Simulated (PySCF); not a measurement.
**Si$_{3}$NH$_{7}$O$_{3}$: excited-state calculation**

System: Si$_{3}$NH$_{7}$O$_{3}$, SMILES N[SiH]1O[SiH2]O[SiH2]O1.
Method: TDA PBE0/6-31G, vertical, gas phase, core orbitals frozen in the response (PySCF 2.14.0).

The geometry comes from this level: GFN2-xTB. It belongs to a series of runs on one base structure; here: PBE0/6-31G; 3 states, TDA; grid level 1.

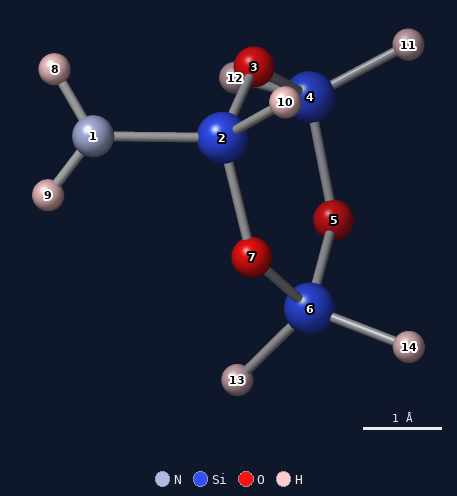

Fig. 1: The structure as given in the input (ball-and-stick view, seen at a tilt; atoms are numbered from 1 in the order of the input).

**Input**
```
{"job": {"kind": "uv", "xc": "PBE0", "basis": "6-31G", "nstates": 3, "ntriplets": 2, "tda": true, "grid": 1}, "charge": 0, "multiplicity": 1}
N      2.479707    -0.452843     0.516749
Si     1.160346    -0.005802    -0.475154
O      0.394920     1.342624     0.037547
Si    -1.143844     1.578389     0.493454
O     -1.957043     0.175586     0.379034
Si    -1.459776    -1.303853    -0.074584
O      0.119228    -1.256291    -0.435559
H      3.134158     0.243085     0.825568
H      2.380325    -1.192832     1.190669
H      1.534636     0.239965    -1.854720
H     -1.741290     2.491617    -0.467315
H     -1.121525     1.942578     1.902593
H     -1.602580    -2.165625     1.089267
H     -2.177939    -1.637070    -1.294081
```

The first line tells a small driver script what to run in PySCF; the rest is the geometry in Å.

Hardware: 1 CPU thread, shared host.

Run as:
```bash
OMP_NUM_THREADS=1 python <driver script> task.json out
```

**Output**
```
final grid: 57200 points
cycle   1  E = -1152.0842148232  dE =  1.559e+00  |g| = 1.237e+00  |ddm| = 3.761e+00
cycle   2  E = -1151.7376783269  dE =  3.465e-01  |g| = 1.821e+00  |ddm| = 2.610e+00
cycle   3  E = -1152.3799059214  dE = -6.422e-01  |g| = 9.282e-02  |ddm| = 1.713e+00
cycle   4  E = -1152.3814742817  dE = -1.568e-03  |g| = 5.843e-02  |ddm| = 1.802e-01
cycle   5  E = -1152.3822045565  dE = -7.303e-04  |g| = 9.404e-03  |ddm| = 5.543e-02
cycle   6  E = -1152.3822302750  dE = -2.572e-05  |g| = 1.497e-03  |ddm| = 1.465e-02
cycle   7  E = -1152.3822305777  dE = -3.028e-07  |g| = 8.690e-04  |ddm| = 1.914e-03
cycle   8  E = -1152.3822307234  dE = -1.457e-07  |g| = 2.721e-05  |ddm| = 7.368e-04
cycle   9  E = -1152.3822307237  dE = -2.512e-10  |g| = 1.268e-05  |ddm| = 6.515e-05
converged SCF energy = -1152.3822307237

Static polarisability (au): isotropic 63.656, principal 60.728 63.308 66.933

Singlet excitations
state   eV       nm        f      main configurations
  1   7.3552    168.6   0.03624   H->L+2 0.33, H->L+1 0.27, H->L+3 0.18
  2   7.4852    165.6   0.00576   H->L+1 0.47, H->L+2 0.46
  3   7.5250    164.8   0.02850   H->L 0.76, H->L+1 0.11

Triplet excitations (Tamm-Dancoff, eV): 6.8275 7.3932
```

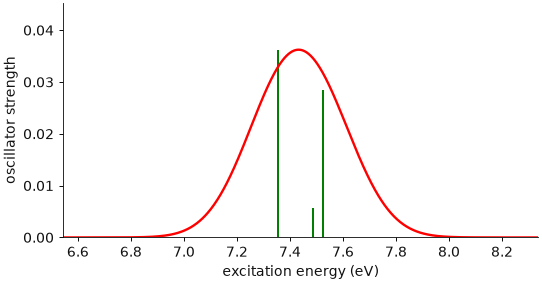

Fig. 2: Computed excitations as sticks (degenerate states added up, dark ones marked on the axis), with a Gaussian envelope of 0.35 eV full width at half maximum, scaled to the tallest. Of the 3 states the lowest lies at 7.36 eV (f = 0.036); the strongest line is at 7.36 eV, or 169 nm (f = 0.036).

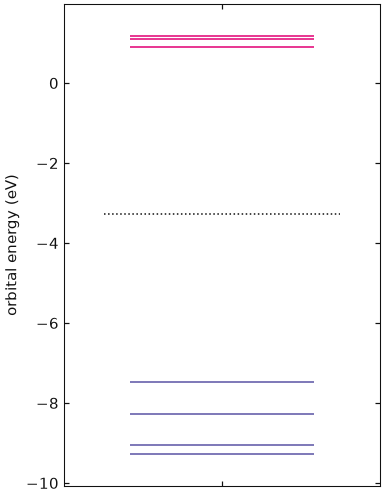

Fig. 3: Orbital energies near the frontier; the dotted line parts filled from empty levels, and levels within 0.02 eV of each other stand side by side. Highest filled −7.47 eV, lowest empty 0.91 eV, 8.38 eV apart.

**Results in brief**

- outcome: converged
- total energy: −1152.382231 hartree
- HOMO: −7.47 eV
- LUMO: 0.91 eV
- dipole moment: 1.35 D
- mean polarisability: 63.66 a.u.
- lowest singlet excitation: 7.36 eV
- wall time: 9.2 s
- peak memory: 0.5 GiB

**Notes**

Settings chosen away from the usual ones: PBE0/6-31G; 3 states, TDA; grid level 1.

Hardware: one thread of Arm Neoverse N1. The machine was shared with other jobs.
